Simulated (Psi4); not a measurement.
# H2CO (formaldehyde): a chain of runs

We compute a structure relaxation (MP2/6-31G), then the harmonic vibrations, then a single-point energy (FNO-CCSD(T)/cc-pVTZ) of H2CO (formaldehyde). 

The results are computed with Psi4 1.11.

## Step 1: The system as given

H2CO has 4 atoms, charge 0, and is taken as a singlet. SMILES: `C=O`. The shape is that of a PBE0-D4/def2-TZVP optimisation. The run starts from this shape.

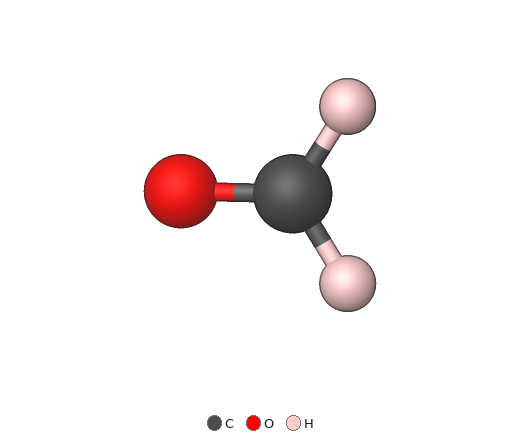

Viewed from a chosen angle; carbon dark grey, oxygen red, hydrogen pink.

## Step 2: A geometry optimisation at MP2/6-31G (density fitting, density fitting for correlation) (run 1)

The input, input.in:

```
memory 1.6 GB

molecule m {
  0 1
  C     -0.002800    -0.002200    -0.003300
  O      0.692000     0.544400     0.801300
  H     -0.544800     0.559700    -0.790500
  H     -0.144300    -1.101900    -0.007500
  symmetry c1
}

set reference rhf
set geom_maxiter 60
set freeze_core true

e_tot, wfn = optimize('mp2/6-31G', return_wfn=True)
print_variables()
```

The run is started by

```bash
$ psi4 -n 1 input.in input.out
```

input.out:

```text
[...]
  Running in c1 symmetry.
[...]
  Nuclear repulsion =   31.458073186441517
[...]
  Multiplicity = 1
[...]
  Nalpha       = 8
  Nbeta        = 8
[...]
    Number of basis functions: 22
[...]
   @DF-RHF iter   1:  -113.73799796750323   -5.76226e-01   1.74281e-02 DIIS/ADIIS
[...]
   @DF-RHF iter  10:  -113.80409746359621    1.42109e-13   7.03409e-11 DIIS
[...]
  @DF-RHF Final Energy:  -113.80409746359621
   => Energetics <=
    Nuclear Repulsion Energy =             30.3519844338132465
    One-Electron Energy =                -215.2728487010616618
    Two-Electron Energy =                  71.1167668036522116
    Total Energy =                       -113.8040974635962073
[...]
 Multipole Moments:
 ------------------------------------------------------------------------------------
     Multipole            Electronic (a.u.)      Nuclear  (a.u.)        Total (a.u.)
 ------------------------------------------------------------------------------------
 L = 1.  Multiply by 2.5417464519 to convert [e a0] to [Debye]
 Dipole X            :          0.5784462           -1.3201835           -0.7417374
 Dipole Y            :          0.4550040           -1.0384513           -0.5834473
 Dipole Z            :          0.6696654           -1.5283699           -0.8587045
 Magnitude           :                                                    1.2759148
[...]
  -Total Gradient:
     Atom            X                  Y                   Z
    ------   -----------------  -----------------  -----------------
       1       -0.000012795583    -0.000009885344    -0.000014365804
       2        0.000004918728     0.000003832050     0.000005549565
       3        0.000003886354     0.000003295922     0.000004297715
       4        0.000003990502     0.000002757373     0.000004518525
[...]
```

Standard output:

```text
Optimizer: Optimization complete!
```

Wall time 4.5 s (1 thread of AMD EPYC 7R43 (Zen 3), shared host); peak memory 0.2 GiB.

Step by step:

```csv
step,energy from the first frame kept (eV),largest force (eV/Å)
0,0.0000,4.9380
1,-0.1346,1.2530
2,-0.1438,0.2747
3,-0.1345,0.5674
4,-0.1429,0.2632
5,-0.1443,0.0335
6,-0.1443,0.0011
```

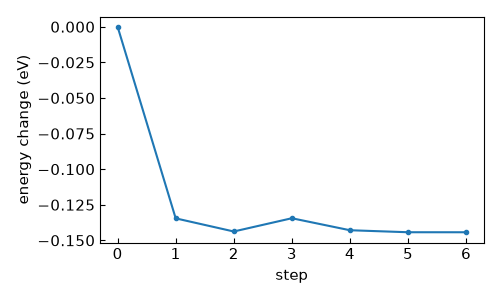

Energy along the run.

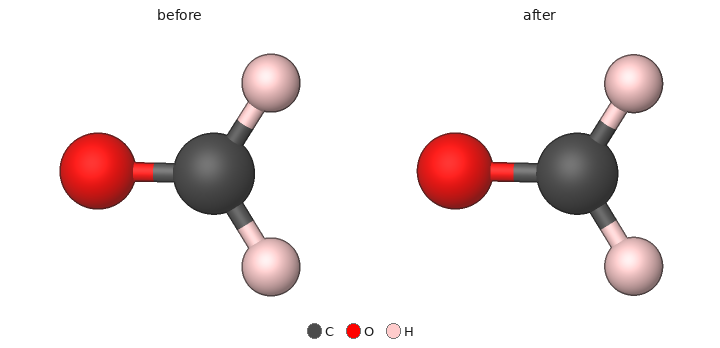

Before and after, at one scale.

After the run. Bond lengths: C1–O2 1.258 Å, C1–H3 1.100 Å, C1–H4 1.100 Å. Angles: O2–C1–H3 121.9°, O2–C1–H4 121.9°, H3–C1–H4 116.2°.

## Step 3: The harmonic vibrations at MP2/6-31G (density fitting, density fitting for correlation) (run 2)

The input, ch2o.xyz:

```xyz
4
CH2O
C     -0.022478    -0.017645    -0.025960
O      0.708773     0.557553     0.820604
H     -0.559498     0.542065    -0.806337
H     -0.161494    -1.109123    -0.028227
```

The input, job.py:

```python
import psi4

psi4.set_memory('1600 MB')
psi4.set_num_threads(1)
psi4.core.set_output_file('ch2o.out', False)

with open('ch2o.xyz') as f:
    atoms = ''.join(f.readlines()[2:])
geom = psi4.geometry('0 1\n' + atoms + '')

options = {'t': 298.15, 'freeze_core': True, 'rotational_symmetry_number': 2}
psi4.set_options(options)

e, wfn = psi4.frequency('mp2/6-31G', return_wfn=True)
print(f'mp2/6-31G energy: {e:.10f} Eh')
print('wavenumbers / cm^-1:', wfn.frequencies().np.round(1))
```

The run is started by

```bash
$ python job.py
```

ch2o.out:

```text
[...]
  Running in c1 symmetry.
[...]
  Nuclear repulsion =   30.351981232413866
[...]
  Multiplicity = 1
[...]
  Nalpha       = 8
  Nbeta        = 8
[...]
    Number of basis functions: 22
[...]
   @DF-RHF iter   1:  -113.72678368086822   -6.99649e-01   1.81539e-02 DIIS/ADIIS
[...]
   @DF-RHF iter  13:  -113.80412885386713    5.68434e-14   4.24677e-11 DIIS
[...]
  @DF-RHF Final Energy:  -113.80412885386713
   => Energetics <=
    Nuclear Repulsion Energy =             30.3563702933295900
    One-Electron Energy =                -215.2811120526085062
    Two-Electron Energy =                  71.1206129054117753
    Total Energy =                       -113.8041288538671267
[...]
  -Total Gradient:
     Atom            X                  Y                   Z
    ------   -----------------  -----------------  -----------------
       1       -0.000269889449     0.000260144057    -0.000387629475
       2       -0.000044388271     0.000150992370    -0.000081149491
       3        0.000428061841    -0.000428848548     0.000617709702
       4       -0.000113784122     0.000017712121    -0.000148930735
[...]
  ==> Harmonic Vibrational Analysis <==
[...]
  Freq [cm^-1]                1197.0916           1283.4608           1515.3637
[...]
  IR activ [km/mol]             8.7269             14.9333             81.8715
[...]
  Freq [cm^-1]                1680.0896           3020.1683           3106.1145
[...]
  IR activ [km/mol]            21.2328             13.7586             75.4768
[...]
  Total E_0, Enthalpy at 0 [K]                                                         -114.00168048 [Eh]
[...]
  Total H, Enthalpy at  298.15 [K]                                                     -113.99786789 [Eh]
[...]
  Total G, Gibbs energy at  298.15 [K]                                                 -114.02274771 [Eh]
[...]
```

Standard output:

```text
mp2/6-31G energy: -114.0285680719 Eh
wavenumbers / cm^-1: [1197.1 1283.5 1515.4 1680.1 3020.2 3106.1]
```

Run time: 11 s. Hardware: 1 thread of AMD EPYC 7R43 (Zen 3), shared host; peak memory 0.2 GiB.

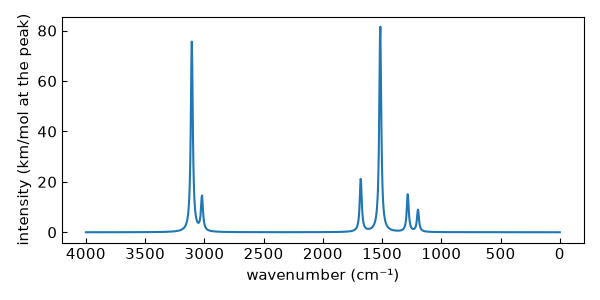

Harmonic infrared spectrum, unscaled, lines broadened by 10 cm⁻¹.

## Step 4: The energy at FNO-CCSD(T)/cc-pVTZ (run 3)

The input, ch2o.py:

```python
import psi4

psi4.set_memory('1600 MB')
psi4.set_num_threads(1)
psi4.set_output_file('run.log', False)

geom = psi4.geometry("""
0 1
C
O 1 1.257876
H 1 1.100297 2 121.90064
H 1 1.100298 3 116.19877 2 -179.99992
symmetry c1
""")

psi4.set_options({
    'basis': 'cc-pVTZ',
    'scf_type': 'pk',
    'freeze_core': True,
})

e_tot, wfn = psi4.energy("fno-ccsd(t)", molecule=geom, return_wfn=True)
print(f'total energy {e_tot:.8f} hartree = {e_tot * 27.211386:.5f} eV')
```

The run is started by

```bash
$ python ch2o.py
```

run.log:

```text
[...]
  Running in c1 symmetry.
[...]
  Nuclear repulsion =   30.351976006199774
[...]
  Multiplicity = 1
[...]
  Nalpha       = 8
  Nbeta        = 8
[...]
    Number of basis functions: 88
[...]
   @RHF iter   1:  -113.83736411215098   -8.01017e-01   4.42421e-03 ADIIS/DIIS
[...]
   @RHF iter  11:  -113.90274964175055   -2.74269e-12   1.89057e-09 DIIS
[...]
  @RHF Final Energy:  -113.90274964175055
   => Energetics <=
    Nuclear Repulsion Energy =             30.3519760061997736
    One-Electron Energy =                -215.5888745838415730
    Two-Electron Energy =                  71.3341489358912497
    Total Energy =                       -113.9027496417505461
[...]
 Multipole Moments:
 ------------------------------------------------------------------------------------
     Multipole            Electronic (a.u.)      Nuclear  (a.u.)        Total (a.u.)
 ------------------------------------------------------------------------------------
 L = 1.  Multiply by 2.5417464519 to convert [e a0] to [Debye]
 Dipole X            :         -0.0000009            0.0000012            0.0000003
 Dipole Y            :          0.0000015           -0.0000012            0.0000003
 Dipole Z            :          1.0680952           -2.2709426           -1.2028474
 Magnitude           :                                                    1.2028474
[...]
      * MP2 total energy:                   -114.304213999226
[...]
      * MP2 total energy:                   -114.304213999226
[...]
      * MP3 total energy:                   -114.306650860662
[...]
      * CCSD total energy:                  -114.313078691493
[...]
      * CCSD(T) total energy                -114.330760249038
[...]
```

Standard output:

```text
total energy -114.33076025 hartree = -3111.09845 eV
```

Wall time 19 s (1 thread of AMD EPYC 7R43 (Zen 3), shared host); peak memory 0.64 GiB.

## Step 5: Outcome

| quantity | value |
| --- | --- |
| run 1, MP2/6-31G: total energy at the end | -114.02857 Eh |
| run 1, MP2/6-31G: correlation energy (2 core orbitals frozen) | -224.5 mEh |
| run 2, MP2/6-31G: correlation energy | -224.5 mEh |
| run 2, MP2/6-31G: lowest harmonic wavenumber | 1197 cm⁻¹ |
| run 2, MP2/6-31G: highest harmonic wavenumber | 3106 cm⁻¹ |
| run 2, MP2/6-31G: zero-point energy | 70.6 kJ/mol |
| run 2, MP2/6-31G: ideal-gas entropy at 298.15 K (symmetry number 2 as used) | 52.4 cal/(mol K) |
| run 3, FNO-CCSD(T)/cc-pVTZ: total energy | -114.33076 Eh |
| run 3, FNO-CCSD(T)/cc-pVTZ: HOMO energy (Hartree–Fock orbitals) | -12.19 eV |
| run 3, FNO-CCSD(T)/cc-pVTZ: LUMO energy (Hartree–Fock orbitals) | 2.85 eV |
| run 3, FNO-CCSD(T)/cc-pVTZ: HOMO–LUMO gap (Hartree–Fock orbitals) | 15.04 eV |
| run 3, FNO-CCSD(T)/cc-pVTZ: correlation energy (2 core orbitals frozen) | -428.0 mEh |
| run 3, FNO-CCSD(T)/cc-pVTZ: (T) correction | -17.68 mEh |
| run 3, FNO-CCSD(T)/cc-pVTZ: T1 diagnostic | 0.018 |

The optimisation (run 1, MP2/6-31G) took 7 steps and changed the energy by -0.144 eV. All 6 modes (run 2, MP2/6-31G) are real, so the shape is a minimum at this level. The triples (run 3, FNO-CCSD(T)/cc-pVTZ) make up 4.1 % of the correlation energy.
